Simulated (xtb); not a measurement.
# GFN1-xTB run of AlN2H4F (SMILES [NH2][Al]([NH2])[F])

We compute a structure relaxation of AlN2H4F. 

The calculation is run with xtb 6.7.1.

## (1) Starting point

AlN2H4F: 8 atoms, total charge 0, spin state singlet. SMILES: `[NH2][Al]([NH2])[F]`. All atoms were displaced at random from a relaxed shape. The run starts from this shape.

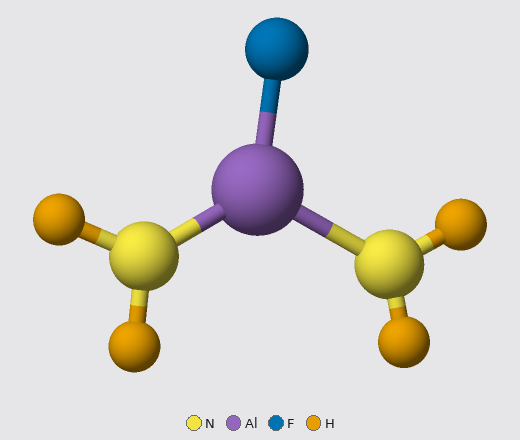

The structure, seen from a chosen angle (nitrogen yellow, aluminium purple, fluorine blue, hydrogen amber).

## (2) A geometry optimisation at GFN1-xTB

Contents of xcontrol:

```
$opt
   hessian=lindh-d2
$end
```

Contents of start.xyz:

```xyz
8

N     -0.64452000     1.36174000    -0.32460000
Al    -0.27775000    -0.21716000    -0.44137000
N      0.87927000    -1.04410000     0.68850000
F     -0.69724000    -1.20681000    -1.68123000
H     -1.40387000     1.90716000    -0.88457000
H     -0.36379000     1.96311000     0.48915000
H      1.33554000    -0.68488000     1.39622000
H      1.12939000    -2.01621000     0.62391000
```

The run is started by

```
xtb start.xyz --chrg 0 --uhf 0 --input xcontrol --gfn 1 --opt normal -P 1 | tee out.txt
```

The program printed:

```text
* xtb version 6.7.1
   ID    Z sym.   atoms
    1    7 N      1, 3
    2   13 Al     2
    3    9 F      4
    4    1 H      5-8

           -------------------------------------------------
          |                Calculation Setup                |
           -------------------------------------------------

          program call               : xtb start.xyz --chrg 0 --uhf 0 --input xcontrol --gfn 1 --opt normal -P 1
          coordinate file            : start.xyz
          omp threads                :                     1

           -------------------------------------------------
          |                 G F N 1 - x T B                 |
           -------------------------------------------------

      * Hamiltonian:
        H0-scaling (s, p, d)           1.850000    2.250000    2.000000
        zeta-weighting                 0.000000
      * Dispersion:
        s8                             2.400000
        a1                             0.630000
        a2                             5.000000
        s9                             0.000000
      * Repulsion:
        kExp                           1.500000
        rExp                           1.000000
      * Coulomb:
        alpha                          2.000000
        third order                    atomic
        anisotropic                    false
      * Halogen bond correction:
        rad-scale                      1.300000
        damping                        0.440000

          ...................................................
          :                      SETUP                      :
          :.................................................:
          :  # basis functions                  30          :
          :  # atomic orbitals                  29          :
          :  # shells                           17          :
          :  # electrons                        24          :
          :  # halogen bonds                     0          :
          :  max. iterations                   250          :
          :  Hamiltonian                  GFN1-xTB          :
          :  restarted?                      false          :
          :  GBSA solvation                  false          :
          :  PC potential                    false          :
          :  electronic temp.          300.0000000     K    :
          :  accuracy                    1.0000000          :
          :  -> integral cutoff          0.2500000E+02      :
          :  -> integral neglect         0.1000000E-07      :
          :  -> SCF convergence          0.1000000E-05 Eh   :
          :  -> wf. convergence          0.2000000E-04 e    :
          :  Broyden damping             0.4000000          :
          :  net charge                          0          :
          :  unpaired electrons                  0          :
          ...................................................

 iter      E             dE          RMSdq      gap      omega  full diag
   1    -15.1686283 -0.151686E+02  0.628E+00    4.02       0.0  T
   2    -15.1905008 -0.218725E-01  0.409E+00    4.57       1.0  T
   3    -15.1875246  0.297622E-02  0.990E-01    4.20       1.0  T
[... 5 lines of this table left out ...]
   9    -15.1931055 -0.930278E-11  0.246E-05    4.44    1436.2  T

   *** convergence criteria satisfied after 9 iterations ***

         #    Occupation            Energy/Eh            Energy/eV
      -------------------------------------------------------------
         1        2.0000           -0.7848799             -21.3577
       ...           ...                  ...                  ...
         6        2.0000           -0.5257562             -14.3066
         7        2.0000           -0.4908255             -13.3560
         8        2.0000           -0.4901524             -13.3377
[... 8 lines of this table left out ...]
        17                         -0.0596189              -1.6223
       ...                                ...                  ...
        29                          1.3006985              35.3938
      -------------------------------------------------------------
                  HL-Gap            0.1630092 Eh            4.4357 eV
             Fermi-level           -0.3069107 Eh           -8.3515 eV

 SCC (total)                   0 d,  0 h,  0 min,  0.011 sec
 SCC setup                      ...        0 min,  0.000 sec (  1.603%)
 Dispersion                     ...        0 min,  0.000 sec (  0.496%)
 classical contributions        ...        0 min,  0.000 sec (  0.220%)
 integral evaluation            ...        0 min,  0.003 sec ( 24.235%)
 iterations                     ...        0 min,  0.004 sec ( 31.458%)
 molecular gradient             ...        0 min,  0.004 sec ( 38.803%)
 printout                       ...        0 min,  0.000 sec (  2.784%)

[... 3 lines left out ...]
         :: total energy             -15.062711778664 Eh    ::
[... 38 lines left out ...]
          :   energy convergence         0.5000000E-05 Eh   :
          :   grad. convergence          0.1000000E-02 Eh/α :
[... 26 lines left out ...]
 * total energy  :   -15.0627118 Eh     change       -0.5348610E-11 Eh
[... 18 lines left out ...]
 * total energy  :   -15.0838131 Eh     change       -0.2110133E-01 Eh
[... 18 lines left out ...]
 * total energy  :   -15.0877003 Eh     change       -0.3887231E-02 Eh
[... 16 lines left out ...]
 * total energy  :   -15.0893315 Eh     change       -0.1631176E-02 Eh
[... 16 lines left out ...]
 * total energy  :   -15.0898488 Eh     change       -0.5172889E-03 Eh
[... 16 lines left out ...]
 * total energy  :   -15.0905523 Eh     change       -0.7034985E-03 Eh
[... 18 lines left out ...]
 * total energy  :   -15.0913520 Eh     change       -0.7996787E-03 Eh
[... 16 lines left out ...]
 * total energy  :   -15.0919740 Eh     change       -0.6220254E-03 Eh
[... 18 lines left out ...]
 * total energy  :   -15.0924008 Eh     change       -0.4268240E-03 Eh
[... 18 lines left out ...]
 * total energy  :   -15.0927560 Eh     change       -0.3551316E-03 Eh
[... 18 lines left out ...]
 * total energy  :   -15.0929109 Eh     change       -0.1549664E-03 Eh
[... 18 lines left out ...]
 * total energy  :   -15.0930216 Eh     change       -0.1107177E-03 Eh
[... 18 lines left out ...]
 * total energy  :   -15.0930658 Eh     change       -0.4416029E-04 Eh
[... 17 lines left out ...]
 * total energy  :   -15.0930753 Eh     change       -0.9503307E-05 Eh
[... 17 lines left out ...]
 * total energy  :   -15.0930874 Eh     change       -0.1211333E-04 Eh
[... 17 lines left out ...]
 * total energy  :   -15.0930945 Eh     change       -0.7109185E-05 Eh
[... 16 lines left out ...]
 * total energy  :   -15.0930986 Eh     change       -0.4059083E-05 Eh
[... 16 lines left out ...]
 * total energy  :   -15.0931054 Eh     change       -0.6821112E-05 Eh
[... 17 lines left out ...]
 * total energy  :   -15.0931089 Eh     change       -0.3516005E-05 Eh
[... 16 lines left out ...]
 * total energy  :   -15.0931120 Eh     change       -0.3042493E-05 Eh
[... 28 lines left out ...]
 * total energy  :   -15.0931141 Eh     change       -0.2087665E-05 Eh
[... 4 lines left out ...]
   *** GEOMETRY OPTIMIZATION CONVERGED AFTER 21 ITERATIONS ***
[... 2 lines left out ...]
 total energy gain   :        -0.0304023 Eh      -19.0777 kcal/mol
[... 15 lines left out ...]
 final structure:
[... 29 lines left out ...]
          |                Final Singlepoint                |
[... 19 lines left out ...]
          :  -> SCF convergence          0.1000000E-05 Eh   :
          :  -> wf. convergence          0.2000000E-04 e    :
[... 5 lines left out ...]
 iter      E             dE          RMSdq      gap      omega  full diag
   1    -15.1883313 -0.151883E+02  0.556E-07    3.96       0.0  T
   2    -15.1883313 -0.532907E-14  0.164E-07    3.96  100000.0  T
   3    -15.1883313  0.355271E-14  0.894E-08    3.96  100000.0  T

   *** convergence criteria satisfied after 3 iterations ***

         #    Occupation            Energy/Eh            Energy/eV
      -------------------------------------------------------------
         1        2.0000           -0.7827027             -21.2984
       ...           ...                  ...                  ...
         6        2.0000           -0.5271471             -14.3444
         7        2.0000           -0.4898344             -13.3291
         8        2.0000           -0.4887892             -13.3006
[... 8 lines of this table left out ...]
        17                         -0.0818980              -2.2286
       ...                                ...                  ...
        29                          1.0894773              29.6462
      -------------------------------------------------------------
                  HL-Gap            0.1456789 Eh            3.9641 eV
             Fermi-level           -0.3337837 Eh           -9.0827 eV

 SCC (total)                   0 d,  0 h,  0 min,  0.013 sec
 SCC setup                      ...        0 min,  0.000 sec (  0.853%)
 Dispersion                     ...        0 min,  0.000 sec (  0.368%)
 classical contributions        ...        0 min,  0.000 sec (  0.131%)
 integral evaluation            ...        0 min,  0.003 sec ( 27.040%)
 iterations                     ...        0 min,  0.001 sec ( 10.613%)
 molecular gradient             ...        0 min,  0.007 sec ( 58.261%)
 printout                       ...        0 min,  0.000 sec (  2.285%)

         :::::::::::::::::::::::::::::::::::::::::::::::::::::
         ::                     SUMMARY                     ::
         :::::::::::::::::::::::::::::::::::::::::::::::::::::
         :: total energy             -15.093114060795 Eh    ::
         :: gradient norm              0.000589613125 Eh/a0 ::
         :: HOMO-LUMO gap              3.964124609831 eV    ::
         ::.................................................::
         :: SCC energy               -15.188331300997 Eh    ::
         :: -> electrostatic           0.067854769288 Eh    ::
         :: repulsion energy           0.096950767299 Eh    ::
         :: dispersion energy         -0.001733527098 Eh    ::
         :: halogen bond corr.         0.000000000000 Eh    ::
         :: add. restraining           0.000000000000 Eh    ::
         :: total charge              -0.000000000000 e     ::
         :::::::::::::::::::::::::::::::::::::::::::::::::::::

           -------------------------------------------------
          |                Property Printout                |
           -------------------------------------------------

    * Orbital Energies and Occupations

         #    Occupation            Energy/Eh            Energy/eV
      -------------------------------------------------------------
         1        2.0000           -0.7827027             -21.2984
         2        2.0000           -0.7409395             -20.1620
         3        2.0000           -0.7308804             -19.8883
[... 19 lines of this table left out ...]
        23                          0.1724617               4.6929
       ...                                ...                  ...
        29                          1.0894773              29.6462
      -------------------------------------------------------------
                  HL-Gap            0.1456789 Eh            3.9641 eV
             Fermi-level           -0.3337837 Eh           -9.0827 eV

  Mulliken/CM5 charges         n(s)   n(p)   n(d)
     1N    -0.52235 -0.93656   1.474  4.048  0.000
     2Al    0.57410  0.62063   1.009  0.976  0.441
     3N    -0.52249 -0.93669   1.474  4.049  0.000
[... 4 lines of this table left out ...]
     8H     0.21460  0.40665   0.785  0.000  0.000

Wiberg/Mayer (AO) data.
largest (>0.10) Wiberg bond orders for each atom

 ---------------------------------------------------------------------------
     #   Z sym  total        # sym  WBO       # sym  WBO       # sym  WBO
 ---------------------------------------------------------------------------
     1   7 N    3.128 --     2 Al   1.134     6 H    0.913     5 H    0.909
                             3 N    0.118
     2  13 Al   3.431 --     3 N    1.134     1 N    1.134     4 F    1.019
     3   7 N    3.128 --     2 Al   1.134     7 H    0.913     8 H    0.909
                             1 N    0.118
     4   9 F    1.122 --     2 Al   1.019
     5   1 H    0.955 --     1 N    0.909
     6   1 H    0.959 --     1 N    0.913
     7   1 H    0.959 --     3 N    0.913
     8   1 H    0.955 --     3 N    0.909
 ---------------------------------------------------------------------------

Topologies differ in total number of bonds
Writing topology from bond orders to xtbtopo.mol

 dipole moment from electron density (au)
     X       Y       Z
  -0.5944   0.3081   1.7895  total (Debye):    4.856

           -------------------------------------------------
          |                Geometry Summary                 |
           -------------------------------------------------

      molecular mass/u    :       78.0251111
   center of mass at/Å    :       -0.1576241      -0.2500268      -0.4354524
  moments of inertia/u·Å² :        0.7354712E+02   0.9298362E+02   0.1640922E+03
rotational constants/cm⁻¹ :        0.2292086E+00   0.1812968E+00   0.1027327E+00

 * 7 selected distances

     #   Z          #   Z                                           value/Å
     1   7 N        2  13 Al                                      1.8035493 (max)
     2  13 Al       3   7 N                                       1.8031008
     2  13 Al       4   9 F                                       1.6659831
     1   7 N        5   1 H                                       1.0147798
     1   7 N        6   1 H                                       1.0139096 (min)
     3   7 N        7   1 H                                       1.0142004
     3   7 N        8   1 H                                       1.0146162

 * 3 distinct bonds (by element types)

   Z      Z             #   av. dist./Å        max./Å        min./Å
   1 H    7 N           4     1.0143765     1.0147798     1.0139096
   7 N   13 Al          2     1.8033251     1.8035493     1.8031008
   9 F   13 Al          1     1.6659831     1.6659831     1.6659831

optimized geometry written to: xtbopt.xyz

           -------------------------------------------------
          | TOTAL ENERGY              -15.093114060795 Eh   |
          | GRADIENT NORM               0.000589613125 Eh/α |
          | HOMO-LUMO GAP               3.964124609831 eV   |
           -------------------------------------------------

------------------------------------------------------------------------
------------------------------------------------------------------------
 total:
 * wall-time:     0 d,  0 h,  0 min,  0.337 sec
 *  cpu-time:     0 d,  0 h,  0 min,  0.308 sec
 * ratio c/w:     0.915 speedup
 SCF:
 * wall-time:     0 d,  0 h,  0 min,  0.012 sec
 *  cpu-time:     0 d,  0 h,  0 min,  0.011 sec
 * ratio c/w:     0.990 speedup
 ANC optimizer:
 * wall-time:     0 d,  0 h,  0 min,  0.311 sec
 *  cpu-time:     0 d,  0 h,  0 min,  0.283 sec
 * ratio c/w:     0.910 speedup
```

Standard error:

```text
normal termination of xtb
```

Run time: 0.4 s. Hardware: 1 thread of Intel Xeon at 2.50GHz (Skylake/Cascade Lake), shared host.

Step by step:

```
step  energy from the first frame kept (eV)
   0                                 0.0000
   1                                -0.5742
   2                                -0.6800
   3                                -0.7244
   4                                -0.7384
   5                                -0.7576
   6                                -0.7793
   7                                -0.7963
   8                                -0.8079
   9                                -0.8175
  10                                -0.8218
  11                                -0.8248
  12                                -0.8260
  13                                -0.8262
  14                                -0.8266
  15                                -0.8268
  16                                -0.8269
  17                                -0.8271
  18                                -0.8271
  19                                -0.8272
  20                                -0.8273
```

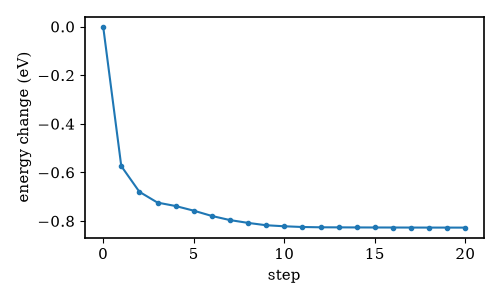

Energy along the run.

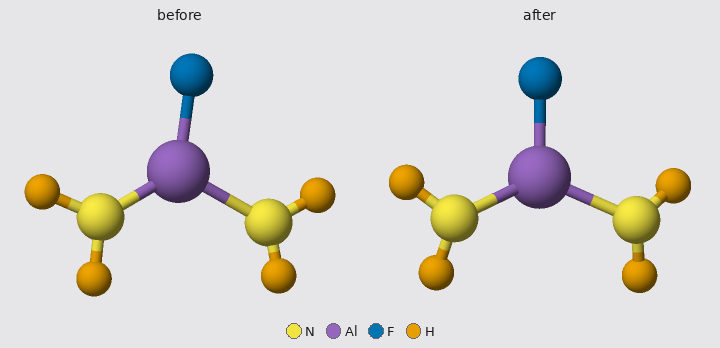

Before and after, at one scale.

After the run. Bond lengths: N1–Al2 1.804 Å, Al2–N3 1.803 Å, Al2–F4 1.666 Å, N1–H5 1.015 Å, N1–H6 1.014 Å, N3–H7 1.014 Å, N3–H8 1.015 Å. Angles: N1–Al2–N3 128.2°, N1–Al2–F4 113.3°, N3–Al2–F4 113.2°, Al2–N1–H5 112.6°, Al2–N1–H6 117.0°, Al2–N3–H7 117.2°, Al2–N3–H8 112.9°, H5–N1–H6 106.7°, H7–N3–H8 106.8°.

## (3) Outcome

Level: GFN1-xTB.

| quantity | value |
| --- | --- |
| total energy at the end | -15.09311 Eh |
| dipole moment | 4.86 D |
| HOMO energy | -11.06 eV |
| LUMO energy | -7.10 eV |
| HOMO–LUMO gap | 3.96 eV |
| dispersion energy | -4.55 kJ/mol |

**Reading.** At the final geometry: Bond lengths: N1–Al2 1.804 Å, Al2–N3 1.803 Å, Al2–F4 1.666 Å, N1–H5 1.015 Å, N1–H6 1.014 Å, N3–H7 1.014 Å, N3–H8 1.015 Å. Angles: N1–Al2–N3 128.2°, N1–Al2–F4 113.3°, N3–Al2–F4 113.2°, Al2–N1–H5 112.6°, Al2–N1–H6 117.0°, Al2–N3–H7 117.2°, Al2–N3–H8 112.9°, H5–N1–H6 106.7°, H7–N3–H8 106.8°. The optimisation took 21 steps and changed the energy by -0.827 eV. Mulliken charges run from -0.52 on N3 to +0.57 on Al2.
